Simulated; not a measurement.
**Cs2PbI2Cl2 (I4/mmm): the gap up the ladder of methods**

Aim: the gap of Cs2PbI2Cl2 (I4/mmm) at several levels of theory on one structure, with the time that each takes.

Program: an electronic-structure code. Level of theory: density functionals, hybrids and G0W0, plane waves, PAW. Results are calculated unless marked as measured.

### 1. The structure

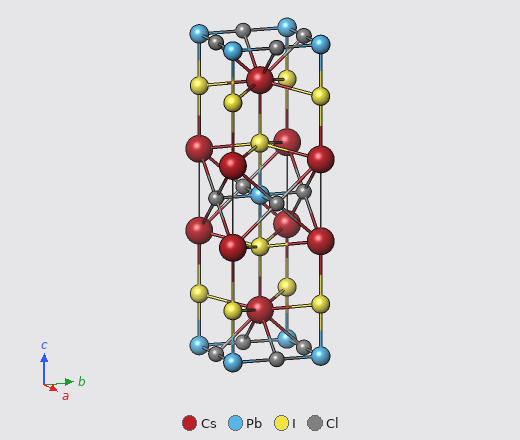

Start, viewed slightly off an axis; caesium red, lead blue, iodine yellow, chlorine grey. This picture shows the conventional cell, with its axes. Some periodic images of atoms are drawn too.

The cell and positions are those that the Materials Project relaxed with its own functionals (PBE, PBE+U or r2SCAN), kept fixed. Spin-orbit coupling is left out unless a step names it.

The logs state that the PAW files were generated under PBE.

### 2. PBE on the 6×6×6 mesh

Levels along a band path and on the mesh show where this functional puts the band edges.

This step: DFT, PBE, plane waves, PAW; PAW set soft_1.

The input, input.yaml:

```yaml
crystal:
  lattice:
    - [-2.8838975, 2.8838975, 9.7428095]
    - [2.8838975, -2.8838975, 9.7428095]
    - [2.8838975, 2.8838975, -9.7428095]
  atoms:
    - { symbol: Cs, position: [0.368645, 0.368645, 0.0] }
    - { symbol: Cs, position: [0.631355, 0.631355, 0.0] }
    - { symbol: Pb, position: [0.0, 0.0, 0.0] }
    - { symbol: I, position: [0.166328, 0.166328, 0.0] }
    - { symbol: I, position: [0.833672, 0.833672, 0.0] }
    - { symbol: Cl, position: [0.5, 0.0, 0.5] }
    - { symbol: Cl, position: [0.0, 0.5, 0.5] }
kpoints:
  mp_grid: { grid: [6, 6, 6] }
  band_path:
    path:
      - [[0.0, 0.0, 0.0], [0.0, 0.0, 0.5], [0.25, 0.25, 0.25], [0.0, 0.5, 0.0], [0.0, 0.0, 0.0], [0.5, 0.5, -0.5], [0.27190439, 0.72809561, -0.27190439]]
      - [[-0.27190439, 0.27190439, 0.27190439], [0.0, 0.0, 0.0]]
      - [[0.0, 0.0, 0.5], [-0.04380879, 0.04380879, 0.5]]
      - [[0.5, 0.5, -0.04380879], [0.5, 0.5, -0.5]]
    npoints: 10
hamiltonian:
  xc: pbe
  pseudopotentials: { kind: paw, paw: { folder: soft_1 } }
scf:
  occupations: { method: fermi_dirac, width: 0.02 }
  n_extra_bands: 6
output:
  eigenvalues: true
  forces: true
  stress: true
  write_density: true
  write_potential: true
  elf: true
  volumetric_format: npy
```

The run is started by

```sh
$ dft run input.yaml --threads 2 --pin off --max-ram 92160MiB --backend cuda --events-out ev --progress --plain --runs-dir out --devices 1 --max-vram 13GiB
```

Numbers of over 12 decimals in the logs are rounded to 6 here.

The log of the run:

```text
basis.fft_grid_basis auto: the FFT boxes are laid along the combinations [[1, -1, 0], [0, 1, 0], [1, 0, 1]] of the cell's own vectors, 8.157, 10.562 and 5.768 Å long. The dense box has 60×72×40 points. Along the cell's own vectors, as sized, it would have 72×72×72, 2.16 times as many. Of the 16 symmetry operations that the crystal satisfies within crystal.symmetry.tolerance (time reversal apart; of a slab, those that [...]
scf.n_extra_bands = 6 over 40 filled bands (N_el = 80.0): the run solves 46 bands
GPUs: using 1 of 1 available (devices: 1).
Engine: dft, x86_64-unknown-linux-gnu
Pseudopotentials: kind: paw
Pseudopotential: Cs, paw, valence charge 9, recommended cutoff 420 eV (normal), soft_1/Cs.paw
Pseudopotential: Pb, paw, valence charge 14, recommended cutoff 420 eV (normal), soft_1/Pb.paw
Pseudopotential: I, paw, valence charge 17, recommended cutoff 420 eV (normal), soft_1/I.paw
Pseudopotential: Cl, paw, valence charge 7, recommended cutoff 420 eV (normal), soft_1/Cl.paw
Functional definition: PBE
  parameter kappa = 0.804
  parameter beta = 0.066725
  exchange = pbe_x(kappa = kappa, mu = beta*pi^2/3)
  correlation = pbe_c(beta = beta)
device memory: the entry about to start is reckoned to put 4.2 GiB on a device that reports 53.9 GiB free (of which the cap on the GPU budget leaves the run 13.0 GiB)
GPU FFT provider: cuFFT
GPU libraries: cuBLAS 13.8.2, cuFFT 12.4.0, cuSOLVER 12.3.4
Crystal: 7 atoms, lattice volume = 324.119 Å³
Basis set: ecut = 420 eV, 6401 PW (Γ), FFT grids on a1−a2, a2, a1+a3, exchange–correlation on 120×144×80 points (8 copies of the dense FFT grid, shifted against one another)
Bands: 46, of which v1, the nominal top of the filled ones, is band 40 counted from 1 (39 counted from 0)
Symmetry: 16 space group operations
Space group: I4/mmm (ITA 139), of the structure as read, at distance tolerance 6.9e-5 Å
k-points: 30 of 216
Non-local potential: Cs, projectors of the file, l = 0: 3, l = 1: 2, l = 2: 2, l = 3: 2
Non-local potential: Pb, projectors of the file, l = 0: 2, l = 1: 2, l = 2: 2, l = 3: 1
Non-local potential: I, projectors of the file, l = 0: 2, l = 1: 2, l = 2: 2, l = 3: 1
Non-local potential: Cl, projectors of the file, l = 0: 2, l = 1: 2, l = 2: 1
PAW form: soft (Blöchl's): semilocal exchange-correlation on the pseudo side does not see the compensation charge
PAW one-centre angular grid: Cs, 194 points (default); XC on 64 Gauss nodes
PAW one-centre angular grid: Pb, 590 points (default); XC on 64 Gauss nodes
PAW one-centre angular grid: I, 590 points (default); XC on 64 Gauss nodes
PAW one-centre angular grid: Cl, 110 points (default); XC on 64 Gauss nodes
Initial density: superposition of atomic densities (chi_scale 0.1, normalization cell, long waves kept (reshape's long-wave potential 0.20 eV rms))
Initial wavefunctions: pseudopotential atomic-orbital guess
GPU buffer pool allocated for 172800 grid points (all kernels)
GPU transforms: local potential and band sums: pruned to the plane-wave sphere, on 60×72×40
Functional: x = pbe(κ = 0.804, μ = 0.219515), c = pbe(β = 0.066725)
SCF iter   1: F=—  HF=-40449.169064 eV  |F-HF|=—  |Δ(HF+E_count)|=         —  Δρ=2.63e-2  dr2=8.61e0  ethr=3.10e-3  ⟨swp⟩=13.4  Hψ=7445  notcnv=0
preconditioner: auto → Resta (q_TF=auto, 2.161 Å⁻¹)  ε∞=2.9  [insulator: Δε(μ)=1.118 eV  Ē_g=11.062 eV  σ=0.020 eV  W_gap=1.00  n_scr=50 (ndim 8)  ℏωp=15.4 eV  f_vac=0.073  D(μ)=0.00/eV (n_scr^D=0)  ε∞_Penn≈2.9]
SCF iter   2: F=—  HF=-40446.583827 eV  |F-HF|=—  |Δ(HF+E_count)|=    2.59e0  Δρ=1.11e-2  dr2=1.79e0  ethr=3.10e-3  ⟨swp⟩=5.6  Hψ=2748  notcnv=0  defer=50
SCF iter   3: F=—  HF=-40445.855379 eV  |F-HF|=—  |Δ(HF+E_count)|=   7.28e-1  Δρ=3.66e-3  dr2=1.32e-1  ethr=2.24e-3  ⟨swp⟩=6.3  Hψ=2984  notcnv=0  defer=53
SCF iter   4: F=—  HF=-40445.818488 eV  |F-HF|=—  |Δ(HF+E_count)|=   3.69e-2  Δρ=1.45e-3  dr2=9.54e-3  ethr=1.66e-4  ⟨swp⟩=6.1  Hψ=3000  notcnv=0  defer=54
SCF iter   5: F=—  HF=-40445.821021 eV  |F-HF|=—  |Δ(HF+E_count)|=   2.53e-3  Δρ=4.65e-4  dr2=1.19e-3  ethr=1.19e-5  ⟨swp⟩=4.7  Hψ=2962  notcnv=0  defer=55
SCF iter   6: F=—  HF=-40445.821136 eV  |F-HF|=—  |Δ(HF+E_count)|=   1.16e-4  Δρ=1.35e-4  dr2=9.03e-5  ethr=1.48e-6  ⟨swp⟩=2.6  Hψ=2867  notcnv=0  defer=53
SCF iter   7: F=—  HF=-40445.821394 eV  |F-HF|=—  |Δ(HF+E_count)|=   2.58e-4  Δρ=2.83e-5  dr2=5.91e-6  ethr=1.13e-7  ⟨swp⟩=2.1  Hψ=2140  notcnv=0  defer=52
SCF iter   8: F=—  HF=-40445.821406 eV  |F-HF|=—  |Δ(HF+E_count)|=   1.17e-5  Δρ=9.70e-6  dr2=5.53e-7  ethr=7.38e-9  ⟨swp⟩=2.1  Hψ=2026  notcnv=0  defer=52
SCF iter   9: F=-40445.821408 eV  HF=-40445.821408 eV  |F-HF|=3.01e-8  |Δ(HF+E_count)|=   1.74e-6  Δρ=2.47e-6  dr2=1.93e-8  ethr=1.25e-10  ⟨swp⟩=27.4  Hψ=14495  notcnv=0
SCF 1 converged in 9 iterations: F = -40445.821408 eV  dr2 = 1.93e-8
[...]
device memory: the entry about to start is reckoned to put 3.3 GiB on a device that reports 50.3 GiB free (of which the cap on the GPU budget leaves the run 13.0 GiB)
NSCF: frozen V_eff on 94 k-points
SCF converged after 9 iterations
Free energy (F): -40445.821408 eV
Harris-Foulkes:  -40445.821408 eV  (|F-HF|=3.01e-8)
Internal energy: -40445.821408 eV  (E = F + TS)
E sigma→0 (E₀):  -40445.821408 eV
Fermi energy:    4.117609 eV
--- Per-component energies (eV) ---
  E_band       = -1114.746021
  E_kinetic    = 1201.449068
  E_local      = -7939.356329  (includes V_loc(G=0)·N_el)
  E_nonlocal   = 644.638401
  E_hartree    = 3395.777659
  E_xc         = -997.320115
  E_vxc        = -869.817738  (∫ρ·V_xc dr)
  E_paw        = -31397.299260  (= ΣΔE_a)
  E_vpaw       = -943.211839  (= ΣTr[D̂ρ^β])
  E_aug_tail   = -0.004810  (compensation charges beyond the density's cutoff)
  E_ewald      = -5353.706020
  E_smearing   = -0.000000  (= −TS)
  E_closure    = -0.000000  (closes the sum)
  Σ components = -40445.821408   (vs F -40445.821408, Δ=0.00e0)
--- Forces (eV/Å), atoms counted from 1 ---
  atom   1  Cs    -0.00000000    -0.00000000    -0.00501477
  atom   2  Cs    -0.00000000    -0.00000000     0.00501477
  atom   3  Pb    -0.00000000    -0.00000000     0.00000000
  atom   4  I      0.00000000     0.00000000    -0.00633090
  atom   5  I      0.00000000     0.00000000     0.00633090
  atom   6  Cl     0.00000000     0.00000000     0.00000000
  atom   7  Cl    -0.00000000     0.00000000    -0.00000000
  max |Σ_I F_I| component: 3.47e-18 eV/Å
--- Stress (GPa, compression-positive) ---
       -0.050313       0.000000       0.000000
        0.000000      -0.050313      -0.000000
       -0.000000       0.000000      -0.009669
  P = ⅓ Tr σ = -0.0368 GPa (-0.368 kbar)
--- Band table (eV; the first three rows and the last of 30) ---
  k-point 0: bands = [... 36 lower, 2.1644, 2.1906, 2.3739, 2.3739, 6.8385, 7.1144, 7.8393, 7.9631, ... 2 higher]
  k-point 1: bands = [... 36 lower, 2.1216, 2.1354, 2.3361, 2.3522, 6.9323, 7.3818, 7.7276, 7.7594, ... 2 higher]
  k-point 2: bands = [... 36 lower, 2.0780, 2.2079, 2.2596, 2.5726, 6.2640, 6.2683, 6.5618, 8.2700, ... 2 higher]
  k-point 29: bands = [... 36 lower, 2.1969, 2.3367, 2.3367, 2.4712, 6.6489, 7.4733, 7.5605, 7.6410, ... 2 higher]
```

Elapsed: 13 s, on 1 × NVIDIA H100 80GB HBM3 (shared by 6 runs) with 2 threads of AMD EPYC 7R13 (Zen 3), shared host; peak memory 1.3 GiB; 18 s of CPU time.

Reading the cycles: dr2 is the Hartree energy of the density residual (eV), the measure of convergence; HF is the Harris–Foulkes estimate of the energy, which meets the free energy F at convergence.

Numbers from this step:

```
pressure             : -0.03677 GPa
filled bands         : 40
gap                  : 2.518 eV
valence top at       : X
conduction bottom at : X
least direct gap     : 2.518 eV
```

Over mesh and path the gap is 2.518 eV, direct, at k = (0.000, 0.000, 0.500).

### 3. PBE+SOC on the 6×6×6 mesh

This run has two-component orbitals with spin-orbit coupling.

This step: DFT, PBE with spin-orbit coupling, plane waves, PAW; PAW set soft_1.

The input, input.yaml:

```yaml
crystal:
  lattice:
    - [-2.8838975, 2.8838975, 9.7428095]
    - [2.8838975, -2.8838975, 9.7428095]
    - [2.8838975, 2.8838975, -9.7428095]
  atoms:
    - { symbol: Cs, position: [0.368645, 0.368645, 0.0] }
    - { symbol: Cs, position: [0.631355, 0.631355, 0.0] }
    - { symbol: Pb, position: [0.0, 0.0, 0.0] }
    - { symbol: I, position: [0.166328, 0.166328, 0.0] }
    - { symbol: I, position: [0.833672, 0.833672, 0.0] }
    - { symbol: Cl, position: [0.5, 0.0, 0.5] }
    - { symbol: Cl, position: [0.0, 0.5, 0.5] }
kpoints:
  mp_grid: { grid: [6, 6, 6] }
  band_path:
    path:
      - [0.0, 0.0, 0.0]
      - [0.0, 0.0, 0.5]
      - [0.25, 0.25, 0.25]
      - [0.0, 0.5, 0.0]
      - [0.5, 0.5, -0.5]
      - [0.27190439, 0.72809561, -0.27190439]
      - [-0.27190439, 0.27190439, 0.27190439]
      - [-0.04380879, 0.04380879, 0.5]
    npoints: 1
hamiltonian:
  xc: pbe
  pseudopotentials: { kind: paw_fr, paw: { folder: soft_1 } }
scf:
  occupations: { method: fixed }
  n_extra_bands: 12
magnetization:
  noncollinear: true
  spin_orbit: true
output:
  eigenvalues: true
  forces: true
  stress: true
```

The log of the run:

```text
[...]
GPUs: using 1 of 1 available (devices: 1).
[...]
non-collinear run that drives no moment, with spin-orbit: no starting moment large enough to seed its density (crystal.atoms[].spin), no starting occupations that ask for one, no magnetisation constraint and no magnetic field, so the semilocal B_xc is pinned to zero
[...]
GPU FFT provider: cuFFT
GPU libraries: cuBLAS 13.8.2, cuFFT 12.4.0, cuSOLVER 12.3.4
Crystal: 7 atoms, lattice volume = 324.119 Å³
Basis set: ecut = 420 eV, 6401 PW (Γ), FFT grids on a1+a3, a2+a3, a3, exchange–correlation on 80×80×144 points (8 copies of the dense FFT grid, shifted against one another)
Bands: 92, of which v1, the nominal top of the filled ones, is band 80 counted from 1 (79 counted from 0)
Symmetry: 16 space group operations + 16 with time reversal
[...]
k-points: 30 of 216
[...]
atom   3  Pb     0.00000000    -0.00000000     0.00000000
  atom   4  I      0.00000000     0.00000000    -0.01160815
  atom   5  I      0.00000000     0.00000000     0.01160815
  atom   6  Cl     0.00000000     0.00000000     0.00000000
  atom   7  Cl     0.00000000     0.00000000     0.00000000
  max |Σ_I F_I| component: 1.73e-18 eV/Å
--- Stress (GPa, compression-positive) ---
       -0.038301       0.000000       0.000000
        0.000000      -0.038301      -0.000000
        0.000000       0.000000      -0.056093
  P = ⅓ Tr σ = -0.0442 GPa (-0.442 kbar)
--- Band table (eV; the first three rows and the last of 30) ---
  k-point 0: bands = [... 76 lower, 2.4273, 2.4273, 2.6461, 2.6461, 6.6803, 6.6803, 6.8256, 6.8256, ... 8 higher]
  k-point 1: bands = [... 76 lower, 2.4425, 2.4425, 2.5643, 2.5643, 6.3718, 6.3718, 7.3667, 7.3667, ... 8 higher]
  k-point 2: bands = [... 76 lower, 2.3941, 2.3941, 2.7124, 2.7124, 5.4117, 5.4117, 6.7019, 6.7019, ... 8 higher]
  k-point 29: bands = [... 76 lower, 2.6111, 2.6111, 2.7040, 2.7040, 6.3688, 6.3688, 7.4316, 7.4316, ... 8 higher]
[key lines of the parts left out:]
SCF converged after 9 iterations
Magnetization: |M| = 0.0000 μB,  M = (+0.0000, +0.0000, +0.0000) μB
Free energy (F): -40498.939491 eV
Fermi energy:    2.967281 eV
```

It took 18 s on 1 × NVIDIA H100 80GB HBM3 (shared by 6 runs) with 2 threads; peak memory 1.3 GiB.

Numbers from this step:

- pressure: -0.04423 GPa
- gap: 1.656 eV
- valence top at: X
- conduction bottom at: X
- least direct gap: 1.656 eV

Over mesh and listed points the gap is 1.656 eV, direct, at k = (0.000, 0.000, 0.500). PBE+SOC against PBE: 1.656 − 2.518 = −0.862 eV, with the same mesh, set of files (read in its fully relativistic form for the spin-orbit run) and cutoff, and both edges at the same k points. The spin-orbit run sees mesh and listed points alone, so its gap is an upper bound: the coupling can move an edge off these points, and the change over the zone, its sign included where it is small, is not known.

### 4. r2SCAN on the 6×6×6 mesh

r2SCAN is a meta-GGA: it depends on the kinetic-energy density as well as on the density and its gradient.

This step: DFT, r2SCAN, plane waves, PAW; PAW set soft_1.

input.yaml, as its differences from that of step 3:

```diff
@@ -27,10 +27,7 @@
 hamiltonian:
-  xc: pbe
-  pseudopotentials: { kind: paw_fr, paw: { folder: soft_1 } }
+  xc: r2scan
+  pseudopotentials: { kind: paw, paw: { folder: soft_1 } }
 scf:
   occupations: { method: fixed }
-  n_extra_bands: 12
-magnetization:
-  noncollinear: true
-  spin_orbit: true
+  n_extra_bands: 6
 output:
```

The log of the run:

```text
[...]
GPUs: using 1 of 1 available (devices: 1).
[...]
GPU FFT provider: cuFFT
GPU libraries: cuBLAS 13.8.2, cuFFT 12.4.0, cuSOLVER 12.3.4
Crystal: 7 atoms, lattice volume = 324.119 Å³
Basis set: ecut = 500 eV, 8259 PW (Γ), FFT grids on a1+a3, a2+a3, a3, exchange–correlation on 180×180×320 points (64 copies of the dense FFT grid, shifted against one another)
[...]
k-point 0: bands = [... 36 lower, 1.8314, 1.8909, 2.0423, 2.0423, 7.1104, 7.2482, 7.9300, 8.1133, ... 2 higher]
  k-point 1: bands = [... 36 lower, 1.7901, 1.8012, 2.0045, 2.0508, 7.0605, 7.6607, 7.8849, 7.9311, ... 2 higher]
  k-point 2: bands = [... 36 lower, 1.7419, 1.8776, 1.9286, 2.2970, 6.3860, 6.4018, 6.6838, 8.5658, ... 2 higher]
  k-point 29: bands = [... 36 lower, 1.8635, 2.0057, 2.0057, 2.1776, 6.8229, 7.5696, 7.8441, 7.8623, ... 2 higher]
[key lines of the parts left out:]
SCF converged after 9 iterations
Free energy (F): -40529.924131 eV
Fermi energy:    2.595011 eV
P = ⅓ Tr σ = -0.5810 GPa (-5.810 kbar)
```

Wall time 18 s (1 × NVIDIA H100 80GB HBM3 (shared by 6 runs) with 2 threads); peak memory 1.5 GiB.

This step gave:

- pressure: -0.5810 GPa
- gap: 2.901 eV
- valence top at: X
- conduction bottom at: X
- least direct gap: 2.901 eV

Over mesh and listed points the gap is 2.901 eV, direct, at k = (0.000, 0.000, 0.500). r2SCAN against PBE: 2.901 − 2.518 = +0.383 eV. The runs also differ in plane-wave cutoff (420 eV and 500 eV), so how much of this comes from the functional alone is not known.

### 5. HSE06 on the 4×4×4 mesh

HSE06 mixes in a quarter of exact exchange at short range.

This step: DFT, HSE06, plane waves, PAW; PAW set soft_1.

input.yaml, as its differences from that of step 4:

```diff
@@ -14,3 +14,3 @@
 kpoints:
-  mp_grid: { grid: [6, 6, 6] }
+  mp_grid: { grid: [4, 4, 4] }
   band_path:
@@ -27,3 +27,3 @@
 hamiltonian:
-  xc: r2scan
+  xc: hse06
   pseudopotentials: { kind: paw, paw: { folder: soft_1 } }
@@ -34,3 +34,5 @@
   eigenvalues: true
-  forces: true
-  stress: true
+  write_density: true
+  write_potential: true
+  elf: true
+  volumetric_format: npy
```

The log of the run:

```text
[...]
GPUs: using 1 of 1 available (devices: 1).
[...]
davidson cushion auto → on  (no smearing: the cushion is to keep the highest requested band from converging to the state above it; pin scf.eigensolver.cushion to override)
[...]
GPU FFT provider: cuFFT
GPU libraries: cuBLAS 13.8.2, cuFFT 12.4.0, cuSOLVER 12.3.4
Crystal: 7 atoms, lattice volume = 324.119 Å³
Basis set: ecut = 420 eV, 6401 PW (Γ), FFT grids on a1−a2, a2, a1+a3
[...]
E sigma→0 (E₀):  -40470.191662 eV
Fermi energy:    2.344163 eV
[...]
--- Band table (eV; the first three rows and the last of 13) ---
  k-point 0: bands = [... 36 lower, 1.4378, 1.5688, 1.6600, 1.6600, 7.1168, 7.4031, 8.0976, 8.2659, ... 2 higher]
  k-point 1: bands = [... 36 lower, 1.3765, 1.4065, 1.5837, 1.8431, 7.0153, 7.3090, 7.3437, 8.1548, ... 2 higher]
  k-point 2: bands = [... 36 lower, 1.3175, 1.4884, 1.6281, 2.3442, 5.5991, 5.7033, 6.5999, 8.7880, ... 2 higher]
  k-point 12: bands = [... 36 lower, 1.4725, 1.6208, 1.6208, 1.8639, 6.9138, 7.7275, 7.8731, 7.9362, ... 2 higher]
[key lines of the parts left out:]
Free energy (F): -40470.191662 eV
```

The job ended after 1.7 min (1 × NVIDIA H100 80GB HBM3 (shared by 6 runs) with 2 threads; peak memory 2.8 GiB).

Numbers from this step:

```
gap                     : 3.255 eV
valence top at          : X
conduction bottom at    : X
least direct gap        : 3.255 eV
exact-exchange fraction : 0.25
```

Over mesh and listed points the gap is 3.255 eV, direct, at k = (0.000, 0.000, 0.500). HSE06 against PBE: 3.255 − 2.518 = +0.737 eV. The runs also differ in mesh (6×6×6 and 4×4×4), so how much of this comes from the functional alone is not known.

(Part 1 of 2 ends here.)

[Paths, hosts, dates, memory and timing lines, banners, echoed tables and standing remarks are left out of the program output.]

[Logs are printed without paths, hosts, clocks, repeated set-up lines and the standing remarks that a program may print on its own settings, such as how far it seeks lower states.]

[Runs of the session that timed out or met a known fault of the program may be left out.]

[Cells called generated may have been cut or substituted from an entry of the Crystallography Open Database or the Materials Project.]

[Hosts, paths, dates, database ids (printed as entryN), source tags and the programs' standing remarks are cut or masked in the printed files.]

[Where an RPA ε∞ is given, it is that of the G0W0 mesh and is not shown converged in it. Names of k-points follow the symmetry that the program found, which can be lower than the space group named. Band edges on a path are those of the sampled points; other points can move an edge, and change direct to indirect where valleys lie close.]

[Hybrid gaps are those of their k-mesh and are not shown converged in it.]
